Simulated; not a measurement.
## Stack of 1T-VSSe under Ta2CS2 MXene, shifted by two thirds of the diagonal in a perpendicular field

Wanted: the out-of-plane response of the stack of 1T-VSSe under Ta2CS2 MXene, shifted by two thirds of the diagonal. A positive field points along +c.

Main program and level: unnamed code; plane-wave DFT, PBEsol-D3(BJ), built-in PAW, in the first sound run; inputs show where later runs differ.

## Step 1: The structure

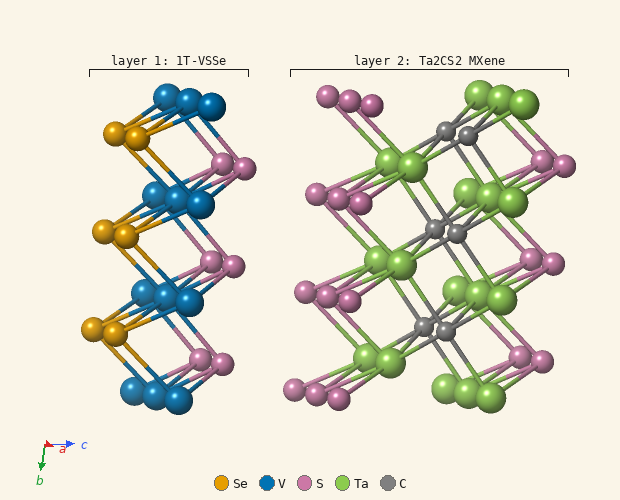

The starting structure, seen from the side, with the c axis across the page (selenium orange, vanadium blue, sulfur pink, tantalum green, carbon grey). 2×3×1 cells are drawn. Bonds to atoms that aren't drawn are left out. Some periodic images of atoms are drawn too.

The cell holds 8 atoms: 1 Se, 1 V, 3 S, 2 Ta and 1 C. Its edges and angles: a = 3.238 Å, b = 3.238 Å, c = 55.982 Å, α = 90.0°, β = 90.0°, γ = 120.0°. Regions: layer 1: 1T-VSSe, 3 atoms (1 Se, 1 V and 1 S); layer 2: Ta2CS2 MXene, 5 atoms (2 S, 2 Ta and 1 C). Vacuum lies along c.

## Step 2: Relaxation

The starting cell is a guess, so the in-plane lattice and the atoms are relaxed first, with the slab cut off from its images along the normal.

Contents of input.yaml:

```yaml
crystal:
  lattice:
    - [3.23804, 0.0, 0.0]
    - [-1.61902, 2.8042248985, 0.0]
    - [0.0, 0.0, 55.9824908665]
  atoms:
    - { symbol: Se, position: [0.6666666667, 0.3333333333, 0.3885143312] }
    - { symbol: V, position: [0.0, 0.0, 0.4205856425], spin: 1.0 }
    - { symbol: S, position: [0.3333333333, 0.6666666667, 0.4486419307] }
    - { symbol: S, position: [0.0, 0.0, 0.5022301144] }
    - { symbol: Ta, position: [0.3333333333, 0.6666666667, 0.5341199748] }
    - { symbol: C, position: [0.6666666667, 0.3333333333, 0.5568578916] }
    - { symbol: Ta, position: [0.0, 0.0, 0.5795958084] }
    - { symbol: S, position: [0.3333333333, 0.6666666667, 0.6114856688] }
  periodic: [true, true, false]
magnetization:
  spin_polarized: true
kpoints:
  mp_grid: { grid: [12, 12, 1] }
hamiltonian:
  xc: pbesol
  dispersion: d3bj
scf:
  occupations: { method: fermi_dirac, width: 0.05 }
  convergence: { dr2_threshold: 1.0e-09 }
relax:
  f_tol: 0.004
  max_steps: 90
  cell: {}
output:
  write_potential: true
  write_density: true
  volumetric_format: npy
```

Launch:

```bash
dft run input.yaml --threads 4 --pin off --max-ram 12288MiB --backend cpu --events-out ev --progress --plain --runs-dir out
```

Numbers of over 12 decimals in the logs are rounded to 6 here.

Log:

```text
Warning: relax.cell: scf.convergence.dr2_threshold = 1e-9 eV is looser than the 1.58270923163e-10 eV advised for a relaxation that steers and ends on the stress (1e-10 eV for each atom of the cell: 8, times the square of relax.cell.stress_2d_tol = 0.05 N/m over 22.5 Å (the atoms' height at the walk's start and 5 Å past either face), 2.224e-2 GPa, over a crystal's default 0.05). What an SCF threshold leaves in a stress goes as its square root, and in the free energy as the threshold itself, and one threshold admits the most on a small cell: [figures from the program's tests cut] Set scf.convergence.dr2_threshold to 1.58270923163e-10 eV or tighter. [rest of the remark cut]
Engine: dft, x86_64-unknown-linux-gnu
Pseudopotentials: kind: paw
Pseudopotential: Se, paw, valence charge 16, recommended cutoff 420 eV (normal), Se.paw
Pseudopotential: V, paw, valence charge 13, recommended cutoff 420 eV (normal), V.paw
Pseudopotential: S, paw, valence charge 6, recommended cutoff 420 eV (normal), S.paw
Pseudopotential: Ta, paw, valence charge 13, recommended cutoff 420 eV (normal), Ta.paw
Pseudopotential: C, paw, valence charge 4, recommended cutoff 420 eV (normal), C.paw
Functional definition: PBEsol
  exchange = pbesol_x
  correlation = pbesol_c
Crystal: 8 atoms, lattice volume = 508.332 Å³
Basis set: ecut = 420 eV, 10111 PW (Γ), exchange–correlation on 48×48×750 points (8 copies of the dense FFT grid, shifted against one another)
Bands: 47, of which v1, the nominal top of the filled ones, is band 39 counted from 1 (38 counted from 0)
Symmetry: 6 space group operations
Space group: P3m1 (ITA 156), of the structure as read, at distance tolerance 8.0e-5 Å
Magnetic group: BNS 156.49 (UNI 1279), of the structure as read, at distance tolerance 8.0e-5 Å
k-points: 19 of 144 (time reversal used)
Non-local potential: Se, projectors of the file, l = 0: 2, l = 1: 2, l = 2: 3, l = 3: 1
Non-local potential: V, projectors of the file, l = 0: 3, l = 1: 2, l = 2: 3, l = 3: 1
Non-local potential: S, projectors of the file, l = 0: 2, l = 1: 2, l = 2: 2
Non-local potential: Ta, projectors of the file, l = 0: 3, l = 1: 2, l = 2: 2, l = 3: 1
Non-local potential: C, projectors of the file, l = 0: 2, l = 1: 2, l = 2: 1
PAW form: soft (Blöchl's): semilocal exchange-correlation on the pseudo side does not see the compensation charge
PAW frozen core: Se, regenerated for the run's functional, and the local potential with it (the file was generated under x = pbe(κ = 0.804, μ = 0.219515), c = pbe(β = 0.066725))
PAW frozen core: V, regenerated for the run's functional, and the local potential with it (the file was generated under x = pbe(κ = 0.804, μ = 0.219515), c = pbe(β = 0.066725))
PAW frozen core: S, regenerated for the run's functional, and the local potential with it (the file was generated under x = pbe(κ = 0.804, μ = 0.219515), c = pbe(β = 0.066725))
PAW frozen core: Ta, regenerated for the run's functional, and the local potential with it (the file was generated under x = pbe(κ = 0.804, μ = 0.219515), c = pbe(β = 0.066725))
PAW frozen core: C, regenerated for the run's functional, and the local potential with it (the file was generated under x = pbe(κ = 0.804, μ = 0.219515), c = pbe(β = 0.066725))
PAW one-centre angular grid: Se, 590 points (default); XC on 64 Gauss nodes
PAW one-centre angular grid: V, 590 points (default); XC on 64 Gauss nodes
PAW one-centre angular grid: S, 110 points (default); XC on 64 Gauss nodes
PAW one-centre angular grid: Ta, 590 points (default); XC on 64 Gauss nodes
PAW one-centre angular grid: C, 110 points (default); XC on 64 Gauss nodes
Starting moments: Σ|m| = 1 μB on 1 of 8 sites
Initial wavefunctions: pseudopotential atomic-orbital guess
Functional: x = pbesol(κ = 0.804, μ = 0.123457), c = pbesol(β = 0.046)
SCF iter   1: F=—  HF=-30836.220918 eV  |F-HF|=—  |Δ(HF+E_count)|=         —  Δρ=2.03e-2 (↑2.03e-2 ↓1.85e-2)  dr2=1.55e1  dr2_m=4.32e-2  M=0.710 μB ∫|m|=0.930 μB  β_m=0.30  ethr=3.10e-3  ⟨swp⟩=13.9  Hψ=11299  notcnv=0  defer=1
Mixer restart at iter 1: flushing history
preconditioner: auto → LDOS  [metal: Δε(μ)=0.042 eV  Ē_g=7.732 eV  σ=0.050 eV  W_gap=0.20  n_scr=34 (ndim 8)  ℏωp=10.8 eV  f_vac=0.708  D(μ)=2.95/eV (n_scr^D=18)]
spin=Collinear: LDOS preconditioning applied to the charge; magnetization (m = ρ↑ − ρ↓) channel mixes plain (no charge-response kernel on spin).
SCF iter   2: F=—  HF=-30833.572005 eV  |F-HF|=—  |Δ(HF+E_count)|=    2.65e0  Δρ=1.03e-2 (↑1.03e-2 ↓9.01e-3)  dr2=4.36e0  dr2_m=1.72e-2  M=0.724 μB ∫|m|=0.945 μB  β_m=0.42  ethr=3.10e-3  ⟨swp⟩=4.1  Hψ=3945  notcnv=0  defer=46
SCF iter   3: F=—  HF=-30832.939351 eV  |F-HF|=—  |Δ(HF+E_count)|=   6.33e-1  Δρ=3.18e-3 (↑3.18e-3 ↓3.05e-3)  dr2=2.77e-1  dr2_m=2.60e-3  M=0.713 μB ∫|m|=0.948 μB  β_m=0.60  ethr=3.10e-3  ⟨swp⟩=3.8  Hψ=3820  notcnv=0  defer=43
SCF iter   4: F=—  HF=-30832.956187 eV  |F-HF|=—  |Δ(HF+E_count)|=         —  Δρ=1.65e-3 (↑1.65e-3 ↓1.02e-3)  dr2=1.80e-2  dr2_m=6.04e-3  M=0.637 μB ∫|m|=0.850 μB  β_m=0.60  ethr=3.59e-4  ⟨swp⟩=3.2  Hψ=3711  notcnv=0  defer=45
SCF iter   5: F=—  HF=-30832.953559 eV  |F-HF|=—  |Δ(HF+E_count)|=   2.63e-3  Δρ=5.58e-4 (↑4.68e-4 ↓5.58e-4)  dr2=5.57e-4  dr2_m=1.11e-3  M=0.631 μB ∫|m|=0.839 μB  β_m=0.80  ethr=2.34e-5  ⟨swp⟩=3.2  Hψ=3826  notcnv=0  defer=45
SCF iter   6: F=—  HF=-30832.953883 eV  |F-HF|=—  |Δ(HF+E_count)|=   3.24e-4  Δρ=3.08e-4 (↑3.08e-4 ↓1.91e-4)  dr2=7.56e-4  dr2_m=2.46e-4  M=0.618 μB ∫|m|=0.815 μB  β_m=0.73  ethr=7.23e-7  ⟨swp⟩=3.7  Hψ=4373  notcnv=0  defer=45
SCF iter   7: F=—  HF=-30832.953763 eV  |F-HF|=—  |Δ(HF+E_count)|=   1.21e-4  Δρ=1.08e-4 (↑1.08e-4 ↓9.54e-5)  dr2=4.85e-5  dr2_m=4.55e-5  M=0.614 μB ∫|m|=0.807 μB  β_m=0.83  ethr=7.23e-7  ⟨swp⟩=2.6  Hψ=2862  notcnv=0  defer=45
SCF iter   8: F=—  HF=-30832.953769 eV  |F-HF|=—  |Δ(HF+E_count)|=   6.67e-6  Δρ=1.93e-5 (↑1.46e-5 ↓1.93e-5)  dr2=7.11e-6  dr2_m=6.66e-7  M=0.610 μB ∫|m|=0.798 μB  β_m=0.81  ethr=6.30e-8  ⟨swp⟩=3.3  Hψ=4146  notcnv=0  defer=45
SCF iter   9: F=—  HF=-30832.953770 eV  |F-HF|=—  |Δ(HF+E_count)|=   1.08e-6  Δρ=1.68e-5 (↑1.68e-5 ↓7.51e-6)  dr2=2.36e-6  dr2_m=5.38e-7  M=0.609 μB ∫|m|=0.797 μB  β_m=0.85  ethr=9.23e-9  ⟨swp⟩=3.3  Hψ=3764  notcnv=0  defer=45
SCF iter  10: F=—  HF=-30832.953771 eV  |F-HF|=—  |Δ(HF+E_count)|=   7.91e-7  Δρ=4.60e-6 (↑2.40e-6 ↓4.60e-6)  dr2=2.09e-7  dr2_m=3.73e-8  M=0.609 μB ∫|m|=0.796 μB  β_m=0.83  ethr=3.06e-9  ⟨swp⟩=3.2  Hψ=3487  notcnv=0  defer=45
[...]
relax step   8: F+E_penalty+E_count = -30834.12116183 eV  Δ(F+E_penalty+E_count) = -4.457e-4 eV  max|allowed force component| = 1.041e-3 eV/Å  Δτ_max = 0.0049 Å  P = +0.003 N/m  Ω = 496.376 Å³  energy of the carried Pulay correction = +1.268e-3 eV  fix = [c, alpha, beta]  reactions: c +0.000 N/m  (8 SCF iters, accepted)
Initial wavefunctions: pseudopotential atomic-orbital guess (no wavefunctions were taken with the density)
iter 1 solved again at ethr=1.72e-7 eV; its pass at ethr=3.10e-3 eV (dr2=1.32e-4 eV) is discarded
SCF iter   1: F=—  HF=-30834.120210 eV  |F-HF|=—  |Δ(HF+E_count)|=         —  Δρ=1.13e-5 (↑1.13e-5 ↓1.13e-5)  dr2=4.70e-7  dr2_m=9.92e-11  M=0.000 μB ∫|m|=0.000 μB  β_m=0.65  ethr=1.72e-7  ⟨swp⟩=6.2  Hψ=20986  notcnv=0
preconditioner: auto → LDOS  [metal: Δε(μ)=0.033 eV  Ē_g=7.725 eV  σ=0.050 eV  W_gap=0.16  n_scr=30 (ndim 8)  ℏωp=10.9 eV  f_vac=0.731  D(μ)=3.64/eV (n_scr^D=20)]
spin=Collinear: LDOS preconditioning applied to the charge; magnetization (m = ρ↑ − ρ↓) channel mixes plain (no charge-response kernel on spin).
SCF iter   2: F=—  HF=-30834.119958 eV  |F-HF|=—  |Δ(HF+E_count)|=   2.52e-4  Δρ=4.02e-6 (↑4.02e-6 ↓3.97e-6)  dr2=1.70e-7  dr2_m=6.46e-11  M=0.000 μB ∫|m|=0.000 μB  β_m=0.55  ethr=6.10e-10  ⟨swp⟩=4.5  Hψ=5363  notcnv=0
SCF iter   3: F=—  HF=-30834.119958 eV  |F-HF|=—  |Δ(HF+E_count)|=   4.79e-8  Δρ=1.88e-6 (↑1.88e-6 ↓1.84e-6)  dr2=1.85e-8  dr2_m=4.57e-11  M=0.000 μB ∫|m|=0.000 μB  β_m=0.73  ethr=2.20e-10  ⟨swp⟩=2.2  Hψ=2235  notcnv=0
SCF iter   4: F=—  HF=-30834.119958 eV  |F-HF|=—  |Δ(HF+E_count)|=   3.55e-8  Δρ=2.94e-7 (↑2.73e-7 ↓2.94e-7)  dr2=4.49e-9  dr2_m=2.84e-11  M=0.000 μB ∫|m|=0.000 μB  β_m=0.68  ethr=2.40e-11  ⟨swp⟩=3.9  Hψ=4310  notcnv=0
SCF iter   5: F=—  HF=-30834.119958 eV  |F-HF|=—  |Δ(HF+E_count)|=   6.51e-9  Δρ=8.84e-8 (↑8.84e-8 ↓6.14e-8)  dr2=1.14e-9  dr2_m=4.81e-12  M=0.000 μB ∫|m|=0.000 μB  β_m=0.78  ethr=5.83e-12  ⟨swp⟩=2.6  Hψ=2820  notcnv=0
SCF iter   6: F=-30834.119958 eV  HF=-30834.119958 eV  |F-HF|=1.06e-9  |Δ(HF+E_count)|=   3.26e-9  Δρ=5.09e-8 (↑5.09e-8 ↓1.83e-8)  dr2=5.41e-11  dr2_m=2.16e-12  M=0.000 μB ∫|m|=0.000 μB  ethr=1.30e-12  ⟨swp⟩=15.6  Hψ=14054  notcnv=0
the starting moments were not kept: the SCF closed with an absolute magnetisation of 1.3e-5 μB, where they sum to 1 μB in size (1 site). That is at most 0.1 of that sum. Measured as dr2_m measures the in/out step, that magnetisation stands 7.8e-11 eV from none, at or under the dr2_threshold of 1.0e-9 eV: it is no larger than a step whose dr2_m would equal this threshold.
SCF 9 converged in 6 iterations: F = -30834.119958 eV  dr2 = 5.41e-11
relax step   9: F+E_penalty+E_count = -30834.11995778 eV  Δ(F+E_penalty+E_count) = +1.204e-3 eV  max|allowed force component| = 9.849e-4 eV/Å  Δτ_max = 0.0000 Å  P = -0.008 N/m  Ω = 496.376 Å³  fix = [c, alpha, beta]  reactions: c -0.000 N/m  stress off target by 7.78e-3 N/m on what of the cell is left free  SCF on the basis re-selected at this cell (its energy is not comparable with the rows above)  (6 SCF iters)
basis re-selected at this cell: Δ(F+E_penalty+E_count) = +1.204e-3 eV, ΔP = -0.010 N/m vs the last step (what re-selecting the basis moved, of the pressure what is left beyond the Pulay correction that the steps carried, after the strain that the cell walked since its last selection, with what the two solves' SCF thresholds leave and, on support functions, any second-order correction that the steps lacked; it is no m [...]
WARN: The output density's exchange-correlation potential varies sharply where the density is thin. Do not read a vacuum level from v_tot or v_xc, or from such a field of the output density. On a cell that repeats whose density bears no net charge and no dipole along the vacuum's axis use v_es (v_loc + v_h of the components); under efield.dipole_correction with no amplitude use v_es + v_field, which holds any externa [...]
SCF converged after 6 iterations
Magnetization: 0.0000 μB (38.5000 up, 38.5000 down)
Absolute magnetization: 0.0000 μB (∫|ρ↑−ρ↓|, with the PAW one-centre terms)
Spin contamination: 0.0000 ħ² per cell (⟨S²⟩ above its minimum at these occupations)
Per-site moments (μB) at R_I (Å): [(-1.013656689224054e-6, 1.015171), (8.435743838886254e-6, 0.954223), (-3.4599249585590836e-7, 0.954223), (2.5245216022283427e-8, 1.016349), (3.3737908982591555e-8, 0.906383), (-5.631983027744112e-10, 0.905331), (3.738409411609512e-8, 0.905331), (7.260769311377289e-9, 1.017467)]
Free energy (F): -30834.119958 eV
Harris-Foulkes:  -30834.119958 eV  (|F-HF|=1.06e-9)
Internal energy: -30834.090001 eV  (E = F + TS)
E sigma→0 (E₀):  -30834.104979 eV
Entropy (-TS):   -0.029957 eV (-3.745 meV/atom)
Fermi energy:    -5.153178 eV
--- Per-component energies (eV) ---
  E_band       = -2174.260229
  E_kinetic    = 1604.917633
  E_local      = -573786.777598  (includes V_loc(G=0)·N_el)
  E_nonlocal   = -489.305387
  E_hartree    = 285864.053569
  E_xc         = -1008.103639
  E_vxc        = -998.816980  (∫ρ·V_xc dr)
  E_paw        = -21347.554536  (= ΣΔE_a)
  E_vpaw       = -232.385280  (= ΣTr[D̂ρ^β])
  E_aug_tail   = -0.000069  (compensation charges beyond the density's cutoff)
  E_ewald      = 278329.681875
  E_disp       = -2.794220  (pairwise vdW)
  E_core_change = 1.792371  (= ΣΔE_core)
  E_smearing   = -0.029957  (= −TS)
  E_closure    = 0.000000  (closes the sum)
  Σ components = -30834.119958   (vs F -30834.119958, Δ=0.00e0)
--- Forces (eV/Å), atoms counted from 1 ---
  atom   1  Se     0.00000000     0.00000000    -0.00020620
  atom   2  V      0.00000000    -0.00000000    -0.00021024
  atom   3  S     -0.00000000    -0.00000000    -0.00046136
  atom   4  S      0.00000000     0.00000000     0.00098477
  atom   5  Ta     0.00000000    -0.00000000    -0.00078506
  atom   6  C      0.00000000     0.00000000     0.00031561
  atom   7  Ta     0.00000000     0.00000000     0.00025026
  atom   8  S     -0.00000000     0.00000000     0.00011089
  max |Σ_I F_I| component: 1.34e-6 eV/Å
--- 2D stress c σ (N/m, compression-positive) ---
       -0.007784      -0.000000      -0.000000
       -0.000000      -0.007784      -0.000000
       -0.000000      -0.000000      -0.000000
  P = ½ c Tr σ = -0.0078 N/m
--- Band table (eV; the first three rows and the last of 38) ---
  k-point 0 ↑: bands = [... 35 lower, -5.4692, -5.2746, -5.2746, -5.2261, -5.2261, -4.5942, -4.2449, -4.2449, ... 4 higher]
  k-point 1 ↑: bands = [... 35 lower, -5.7313, -5.6955, -5.5012, -5.0621, -4.8602, -4.6402, -4.0596, -4.0377, ... 4 higher]
  k-point 2 ↑: bands = [... 35 lower, -6.5874, -6.2256, -5.8978, -5.2122, -4.5464, -4.3823, -3.9397, -3.8602, ... 4 higher]
  k-point 18 ↓: bands = [... 35 lower, -8.0552, -7.9083, -4.3830, -4.2454, -4.2396, -4.1440, -4.1285, -4.1041, ... 4 higher]
  the weakly bound empty levels are not read free of the cell's end (no_gap_told)
--- Relaxed structure (8 steps of the walk, 8 accepted, 1 SCFs on fresh bases) ---
  F+E_penalty+E_count = -30834.11995778 eV   max|allowed force component| = 9.849e-4 eV/Å   (the final SCF, on the basis selected at the relaxed cell)
  cell:  # Å, volume = 496.3758 Å³
    - [3.199734, 0, 0]
    - [-1.599867, 2.771051, 0]
    - [0, 0, 55.9824908665]
  atoms:
    - { symbol: Se, position: [0.666667, 0.333333, 0.399688] }
    - { symbol: V, position: [-7.16675664741787e-17, 1.7347234759768086e-17, 0.428733] }
    - { symbol: S, position: [0.333333, 0.666667, 0.453603] }
    - { symbol: S, position: [-9.400861129270415e-17, 1.7347234759768043e-17, 0.501648] }
    - { symbol: Ta, position: [0.333333, 0.666667, 0.530770] }
    - { symbol: C, position: [0.666667, 0.333333, 0.552021] }
    - { symbol: Ta, position: [-1.0892007342193355e-16, 1.7347234759768077e-17, 0.573187] }
    - { symbol: S, position: [0.333333, 0.666667, 0.602382] }
```

The job ended after 4.3 min (4 threads of Intel Xeon Platinum 8375C at 2.90GHz (Ice Lake), shared host; peak memory 1.5 GiB; 17 min of CPU time).

Step by step:

```csv
step,energy less that of the first step (eV),largest force component (eV/Å),volume (Å³)
1,0.0000,2.2614,508.33
2,-0.9836,0.7052,498.30
3,-1.0943,0.2634,495.60
4,-1.1543,0.0705,494.88
5,-1.1579,0.1505,496.14
6,-1.1667,0.0365,496.71
7,-1.1669,0.1210,496.54
8,-1.1674,0.0010,496.38
9*,-1.1662,0.0010,496.38
```

Relaxation steps marked * repeat the geometry before them on a plane-wave basis chosen anew for their cell, so energy and pressure can jump there.

The run keeps the 6 symmetry operations that it works with, so distortions that break them were not tested.

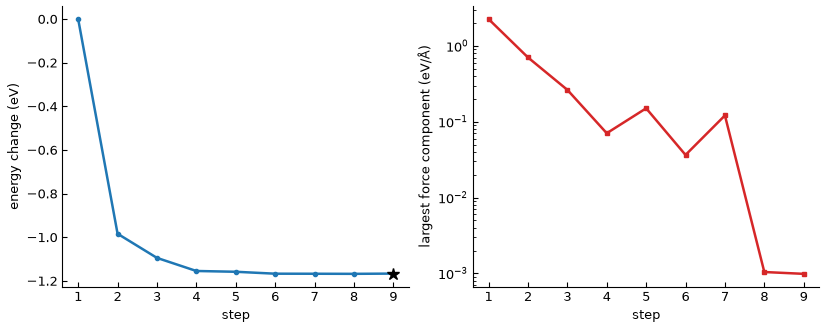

Energy and largest force along the relaxation. Stars mark steps on a basis chosen anew.

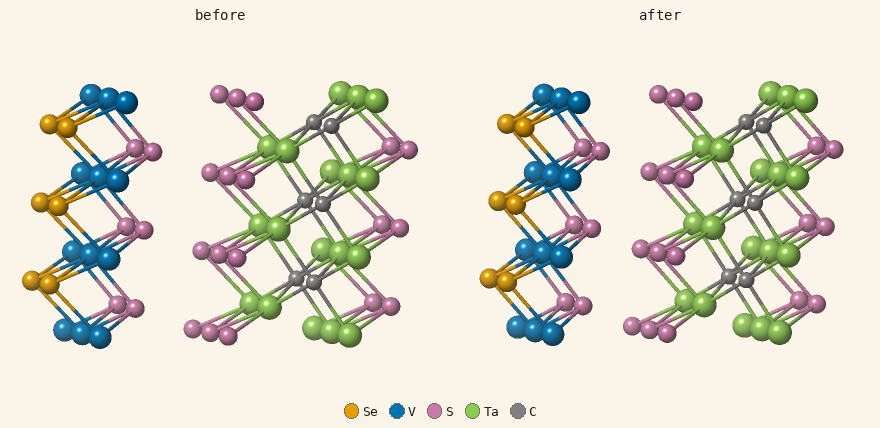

The structure before and after the relaxation, drawn at the same scale. Bonds to atoms that aren't drawn are left out.

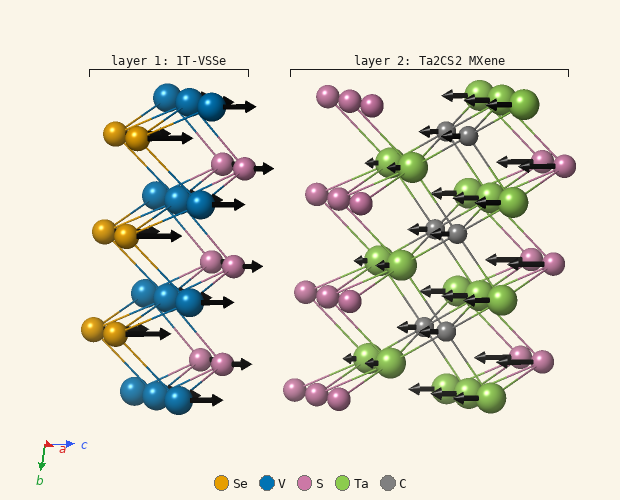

Displacements in the relaxation, exaggerated, measured against the changing cell; the longest in the cell stands for 0.63 Å. Bonds to atoms that aren't drawn are left out. 2×3×1 cells are drawn. Some periodic images of atoms are drawn too.

```csv
cell as run,before,after,change
a (Å),3.238,3.200,-1.2 %
b (Å),3.238,3.200,-1.2 %
```

The atoms that moved most (Å, along periodic axes as changes of fractional coordinates times the final cell, across vacuum about the mean position):

```csv
atom,dx,dy,dz,length
Se1,0.000,0.000,0.626,0.626
S8,0.000,0.000,-0.510,0.510
V2,0.000,0.000,0.456,0.456
Ta7,0.000,0.000,-0.359,0.359
S3,0.000,0.000,0.278,0.278
C6,0.000,0.000,-0.271,0.271
Ta5,0.000,0.000,-0.188,0.188
S4,0.000,0.000,-0.033,0.033
```

Numbers from this step:

* energy at zero smearing: -30834.1050 eV

The lattice constant a goes from 3.238 to 3.200 Å.

[end of part 1 of 4]

[Logs are printed without paths, hosts, clocks, repeated set-up lines and the standing remarks that a program may print on its own settings, such as how far it seeks lower states.]

[Hosts, paths, dates, database ids (printed as entryN), source tags and the programs' standing remarks are cut or masked in the printed files.]

[Maps of the electrostatic potential energy from the program leave out the sawtooth potential of an applied field or a dipole correction, so their vacuum need not be flat; planar profiles and work functions include it.]
